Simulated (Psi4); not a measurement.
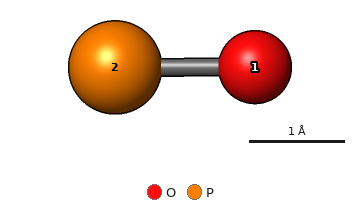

Figure 1. The input geometry (ball-and-stick view, seen on its broad side; atoms are numbered from 1 in the order of the input).

**Run report: PO (charge +1), energy and gradient calculation**

PO (Phosphorus monoxide), charge +1, computed with r2SCAN/cc-pVTZ, RKS (Psi4 1.11).

The geometry is that of the parent species in another charge or spin state. The geometry comes from this level: PBE0-D4/def2-TZVP.

### The input (run_ase.py)
```python
import numpy as np
from ase.calculators.psi4 import Psi4
from ase.io import read

mol = read('op.xyz')
calc = Psi4(atoms=mol, method='r2scan', basis='cc-pVTZ', memory='2200MB', num_threads=1, charge=1, multiplicity=1, label='psi4-calc', reference='rks')
calc.psi4.set_options({'puream': True, 'e_convergence': 1e-09, 'd_convergence': 1e-08, 'scf_type': 'pk', 'dft_radial_points': 99, 'dft_spherical_points': 590})
mol.calc = calc

forces = mol.get_forces()
print(f'energy: {mol.get_potential_energy():.6f} eV')
print('forces / eV A^-1')
print(np.round(forces, 5))
```

### File op.xyz
```
2
OP
O      0.000000     0.000000    -0.009450
P      0.000000     0.000000     1.464540
```

Hardware: 1 thread of Intel Xeon (Granite Rapids), 64 GiB of memory available, shared host.

Launched with:
```bash
python run_ase.py
```

### Output
```
gradient() will perform analytic gradient computation.

   => Loading Basis Set <=

    Name: CC-PVTZ
    Role: ORBITAL
    Keyword: BASIS

         ---------------------------------------------------------
                                   SCF
                              RKS Reference
                        1 Threads,   2098 MiB Core
         ---------------------------------------------------------

  ==> Geometry <==

    Molecular point group: c1
    Full point group: C_inf_v

    Geometry (in Angstrom), charge = 1, multiplicity = 1:

       Center              X                  Y                   Z               Mass
    ------------   -----------------  -----------------  -----------------  -----------------
         O            0.000000000000     0.000000000000    -0.972031122345    15.994914619570
         P            0.000000000000     0.000000000000     0.501958877655    30.973761998420

  Running in c1 symmetry.

  Rotational constants: A = ************  B =      0.73560  C =      0.73560 [cm^-1]
  Rotational constants: A = ************  B =  22052.63887  C =  22052.63887 [MHz]
  Nuclear repulsion =   43.081204947387704

  Charge       = 1
  Multiplicity = 1
  Electrons    = 22
  Nalpha       = 11
  Nbeta        = 11

  ==> Algorithm <==

  SCF Algorithm Type is PK.
  DIIS enabled.
  MOM disabled.
  Fractional occupation disabled.
  Guess Type is SAD.
  Energy threshold   = 1.00e-09
  Density threshold  = 1.00e-08
  Integral threshold = 1.00e-12

  ==> Primary Basis <==

  Basis Set: CC-PVTZ
    Blend: CC-PVTZ
    Number of shells: 22
    Number of basis functions: 64
    Number of Cartesian functions: 74
    Spherical Harmonics?: true
    Max angular momentum: 3

  ==> DFT Potential <==

   => LibXC <=

    Version 7.1.2

   => Composite Functional: R2SCAN <=

    r2SCAN Meta-GGA XC Functional  (0.1021/acs.jpclett.0c02405)

    Deriv               =              1
    GGA                 =           TRUE
    Meta                =           TRUE

    Exchange Hybrid     =          FALSE
    MP2 Hybrid          =          FALSE

   => Exchange Functionals <=

    1.0000   XC_MGGA_X_R2SCAN

   => Correlation Functionals <=

    1.0000   XC_MGGA_C_R2SCAN

   => LibXC Density Thresholds  <==

    XC_MGGA_C_R2SCAN:  1.00E-15
    XC_MGGA_X_R2SCAN:  1.00E-11

   => Molecular Quadrature <=

    Radial Scheme          =       TREUTLER
    Pruning Scheme         =           NONE
    Nuclear Scheme         =       TREUTLER

    Blocking Scheme        =         OCTREE
    BS radius alpha        =              1
    Pruning alpha          =              1
    Radial Points          =             99
    Spherical Points       =            590
    Total Points           =         110103
    Total Blocks           =            904
    Max Points             =            256
    Max Functions          =             64
    Weights Tolerance      =       1.00E-15

  ==> Integral Setup <==

  Using in-core PK algorithm.
   Calculation information:
      Number of atoms:                   2
      Number of AO shells:              22
      Number of primitives:             86
      Number of atomic orbitals:        74
      Number of basis functions:        64

      Integral cutoff                 1.00e-12
      Number of threads:                 1

  Performing in-core PK
  Using 4328480 doubles for integral storage.
  We computed 32131 shell quartets total.
  Whereas there are 32131 unique shell quartets.

  ==> DiskJK: Disk-Based J/K Matrices <==

    J tasked:                  Yes
    K tasked:                   No
    wK tasked:                  No
    Memory [MiB]:             1090
    Schwarz Cutoff:          1E-12

  Cached 100.0% of DFT collocation blocks in 0.472 [GiB].

  Minimum eigenvalue in the overlap matrix is 4.2375987238E-03.
  Reciprocal condition number of the overlap matrix is 1.1173764955E-03.
    Using symmetric orthogonalization.

  ==> Pre-Iterations <==

  SCF Guess: Superposition of Atomic Densities via on-the-fly atomic UHF (no occupation information).

   -------------------------
    Irrep   Nso     Nmo
   -------------------------
     A         64      64
   -------------------------
    Total      64      64
   -------------------------

  ==> Iterations <==

                        Total Energy        Delta E     RMS |[F,P]|

   @RKS iter SAD:  -416.16234076916362   -4.16162e+02   0.00000e+00
   @RKS iter   1:  -415.98083480659523    1.81506e-01   1.13040e-02 DIIS/ADIIS
   @RKS iter   2:  -412.29593079649470    3.68490e+00   3.71533e-02 DIIS/ADIIS
   @RKS iter   3:  -416.16641932924637   -3.87049e+00   5.12781e-03 DIIS/ADIIS
   @RKS iter   4:  -416.19785672382761   -3.14374e-02   1.65464e-03 DIIS/ADIIS
   @RKS iter   5:  -416.20234613607357   -4.48941e-03   7.38958e-04 DIIS/ADIIS
   @RKS iter   6:  -416.20324465136321   -8.98515e-04   1.04693e-04 DIIS/ADIIS
   @RKS iter   7:  -416.20326450491552   -1.98536e-05   1.32028e-05 DIIS
   @RKS iter   8:  -416.20326479325263   -2.88337e-07   4.61826e-07 DIIS
   @RKS iter   9:  -416.20326479339133   -1.38698e-10   1.73454e-07 DIIS
   @RKS iter  10:  -416.20326479345147   -6.01403e-11   5.14997e-09 DIIS
  Energy and wave function converged.

  ==> Post-Iterations <==

   Electrons on quadrature grid:
      Ntotal   =   21.9999999931 ; deviation = -6.873e-09

    Orbital Energies [Eh]
    ---------------------

    Doubly Occupied:

       1A    -77.225870     2A    -19.342546     3A     -6.911088
       4A     -5.057721     5A     -5.057721     6A     -5.049805
       7A     -1.315997     8A     -0.838266     9A     -0.679905
      10A     -0.679905    11A     -0.671453

    Virtual:

      12A     -0.454631    13A     -0.454631    14A     -0.267272
      15A     -0.035474    16A     -0.035473    17A      0.005386
      18A      0.047292    19A      0.047292    20A      0.078460
      21A      0.078460    22A      0.084557    23A      0.283950
      24A      0.435442    25A      0.435442    26A      0.452289
      27A      0.877548    28A      0.877549    29A      0.877822
      30A      0.913911    31A      0.913911    32A      0.947918
      33A      0.947921    34A      1.025815    35A      1.025815
      36A      1.068301    37A      1.145651    38A      1.145651
      39A      1.430056    40A      1.430056    41A      1.493359
      42A      1.566614    43A      1.566614    44A      1.709805
      45A      2.001942    46A      2.001942    47A      2.154522
      48A      2.886020    49A      3.462679    50A      3.462679
      51A      4.569282    52A      4.883016    53A      4.883016
      54A      4.943554    55A      4.943556    56A      5.071088
      57A      5.071088    58A      5.237595    59A      5.992064
      60A      5.992068    61A      6.389007    62A      6.389007
      63A      6.623069    64A      8.449543

    Final Occupation by Irrep:
              A
    DOCC [    11 ]
    NA   [    11 ]
    NB   [    11 ]

  @RKS Final Energy:  -416.20326479345147

   => Energetics <=

    Nuclear Repulsion Energy =             43.0812049473877039
    One-Electron Energy =                -652.8873023286698754
    Two-Electron Energy =                 224.9703509789075042
    DFT Exchange-Correlation Energy =     -31.3675183910768105
    Empirical Dispersion Energy =           0.0000000000000000
    VV10 Nonlocal Energy =                  0.0000000000000000
    Total Energy =                       -416.2032647934514671

Computation Completed

Properties will be evaluated at   0.000000,   0.000000,   0.000000 [a0]

Properties computed using the SCF density matrix

 Multipole Moments:

 ------------------------------------------------------------------------------------
     Multipole            Electronic (a.u.)      Nuclear  (a.u.)        Total (a.u.)
 ------------------------------------------------------------------------------------

 L = 1.  Multiply by 2.5417464519 to convert [e a0] to [Debye]
 Dipole X            :         -0.0000000            0.0000000           -0.0000000
 Dipole Y            :          0.0000000            0.0000000            0.0000000
 Dipole Z            :          1.7653065           -0.4665088            1.2987977
 Magnitude           :                                                    1.2987977

 ------------------------------------------------------------------------------------

	total time  =          5 seconds =       0.08 minutes

         ------------------------------------------------------------
                                   SCF GRAD
         ------------------------------------------------------------

  ==> Geometry <==

    Molecular point group: c1
    Full point group: C_inf_v

    Geometry (in Angstrom), charge = 1, multiplicity = 1:

       Center              X                  Y                   Z               Mass
    ------------   -----------------  -----------------  -----------------  -----------------
         O            0.000000000000     0.000000000000    -0.972031122345    15.994914619570
         P            0.000000000000     0.000000000000     0.501958877655    30.973761998420

  Nuclear repulsion =   43.081204947387704

  ==> Basis Set <==

  Basis Set: CC-PVTZ
    Blend: CC-PVTZ
    Number of shells: 22
    Number of basis functions: 64
    Number of Cartesian functions: 74
    Spherical Harmonics?: true
    Max angular momentum: 3

  ==> DirectJKGrad: Integral-Direct SCF Gradients <==

    Gradient:                    1
    J tasked:                  Yes
    K tasked:                   No
    wK tasked:                  No
    Integrals threads:           1
    Schwarz Cutoff:          1E-12

  ==> DFT Potential <==

   => LibXC <=

    Version 7.1.2

   => Composite Functional: R2SCAN <=

    r2SCAN Meta-GGA XC Functional  (0.1021/acs.jpclett.0c02405)

    Deriv               =              1
    GGA                 =           TRUE
    Meta                =           TRUE

    Exchange Hybrid     =          FALSE
    MP2 Hybrid          =          FALSE

   => Exchange Functionals <=

    1.0000   XC_MGGA_X_R2SCAN

   => Correlation Functionals <=

    1.0000   XC_MGGA_C_R2SCAN

   => LibXC Density Thresholds  <==

    XC_MGGA_C_R2SCAN:  1.00E-15
    XC_MGGA_X_R2SCAN:  1.00E-11

   => Molecular Quadrature <=

    Radial Scheme          =       TREUTLER
    Pruning Scheme         =           NONE
    Nuclear Scheme         =       TREUTLER

    Blocking Scheme        =         OCTREE
    BS radius alpha        =              1
    Pruning alpha          =              1
    Radial Points          =             99
    Spherical Points       =            590
    Total Points           =         110103
    Total Blocks           =            904
    Max Points             =            256
    Max Functions          =             64
    Weights Tolerance      =       1.00E-15

  -Total Gradient:
     Atom            X                  Y                   Z
    ------   -----------------  -----------------  -----------------
       1       -0.000000000000    -0.000000000000    -0.055084553368
       2       -0.000000000001    -0.000000000000     0.054891082065

	total time  =          4 seconds =       0.07 minutes
```

### Standard output
```
energy: -11325.467703 eV
forces / eV A^-1
[[ 0.       0.       2.83256]
 [ 0.       0.      -2.82261]]
```

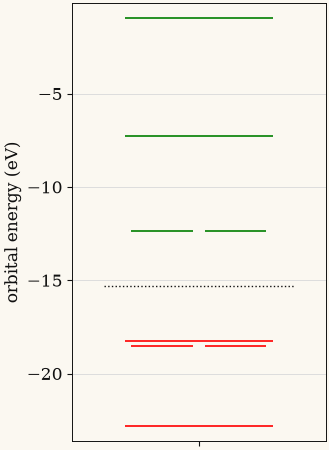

Figure 2. Orbital energies near the frontier; the dotted line parts filled from empty levels, and levels within 0.02 eV of each other stand side by side. Highest filled −18.27 eV, lowest empty −12.37 eV, 5.90 eV apart.

### Key numbers

- outcome: converged
- total energy: −416.203265 hartree
- basis functions: 64
- largest force: 2.833 eV/Å
- HOMO: −18.27 eV
- LUMO: −12.37 eV
- wall time: 11 s
- peak memory: 0.96 GiB
